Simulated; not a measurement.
# Cs2B3: a trial structure relaxed

Where does Cs2B3 go from the start given, A-type sesquioxide type (P-3m1, No. 164)?

Program: an electronic-structure code. Level of theory: DFT PBE, scalar-relativistic, plane waves, PAW. These are calculated values, not measurements.

## (1) The structure to begin with

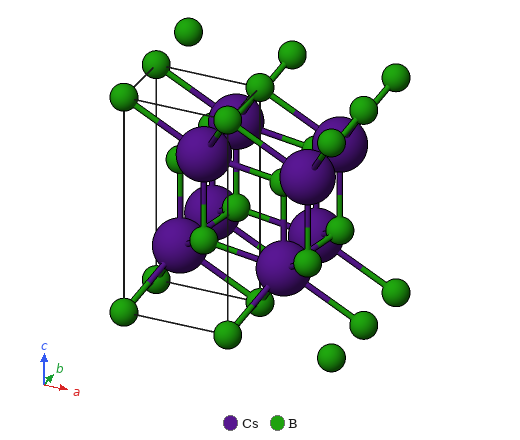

Start, viewed slightly off an axis; caesium purple, boron green. 2×2×1 cells are drawn. Atoms on the faces are drawn again on the opposite ones.

Coordinates:

```xyz
5
Lattice="4.3102 0.0000 0.0000 -2.1551 3.7327 0.0000 0.0000 0.0000 6.7059" Properties=species:S:1:pos:R:3 pbc="T T T"
Cs    0.0000    2.4885    1.6430
Cs    2.1551    1.2442    5.0630
B     0.0000    0.0000    0.0000
B     0.0000    2.4885    4.3253
B     2.1551    1.2442    2.3806
```

## (2) Quick check of gap, pressure and forces

Contents of input.yaml:

```yaml
crystal:
  lattice:
    - [4.310176489, 0.0, 0.0]
    - [-2.1550882445, 3.7327223342, 0.0]
    - [0.0, 0.0, 6.7059344866]
  atoms:
    - { symbol: Cs, position: [0.3333333333, 0.6666666667, 0.245] }
    - { symbol: Cs, position: [0.6666666667, 0.3333333333, 0.755] }
    - { symbol: B, position: [0.0, 0.0, 0.0] }
    - { symbol: B, position: [0.3333333333, 0.6666666667, 0.645] }
    - { symbol: B, position: [0.6666666667, 0.3333333333, 0.355] }
basis:
  ecutwfc: 420
kpoints:
  mp_grid: { grid: [6, 6, 4] }
hamiltonian:
  xc: pbe
scf:
  occupations: { method: gaussian, width: 0.1 }
  lower_state_search: "off"
output:
  forces: true
  stress: true
  eigenvalues: true
```

Started as:

```console
dft run input.yaml --threads 1 --pin off --max-ram 2560MiB --backend cpu --events-out ev --progress --plain --runs-dir out
```

What it wrote (excerpt; [...] marks lines left out):

```text
[...]
SCF converged after 8 iterations
Free energy (F): -11793.325122 eV
[...]
E sigma→0 (E₀):  -11793.306817 eV
Entropy (-TS):   -0.036610 eV (-7.322 meV/atom)
Fermi energy:    7.401477 eV
[...]
--- Forces (eV/Å), atoms counted from 1 ---
  atom   1  Cs     0.00000000     0.00000000    -2.40733123
  atom   2  Cs     0.00000000    -0.00000000     2.40733123
  atom   3  B      0.00000000    -0.00000000     0.00000000
  atom   4  B     -0.00000000     0.00000000     0.01805732
  atom   5  B      0.00000000    -0.00000000    -0.01805732
[...]
--- Stress (GPa, compression-positive) ---
       13.010700       0.000000       0.000000
        0.000000      13.010700      -0.000000
        0.000000      -0.000000       9.916011
  P = ⅓ Tr σ = 11.9791 GPa (119.791 kbar)
--- Band table (eV; the first three rows and the last of 24) ---
  k-point 0: bands = ["-14.3378", "-14.0617", "-3.0012", "-1.1295", "-1.1295", "-0.8125", "-0.8125", "-0.5165", "1.3378", "2.3341", "4.6937", "6.6235", "6.6235", "7.2705", "7.2705", "7.4848", "7.6382", "9.2152", "9.2152"]
[...]
```

Wall time 1.7 s (1 thread of Intel Xeon 6975P-C (Granite Rapids), shared host); peak memory 0.39 GiB.

The probe gives pressure 12.0 GPa, largest force 2.41 eV/Å, gap on this mesh none (metal). Stress or forces are large, so a loose relaxation on a coarse mesh comes first.

(Part 1 of 3 ends here.)
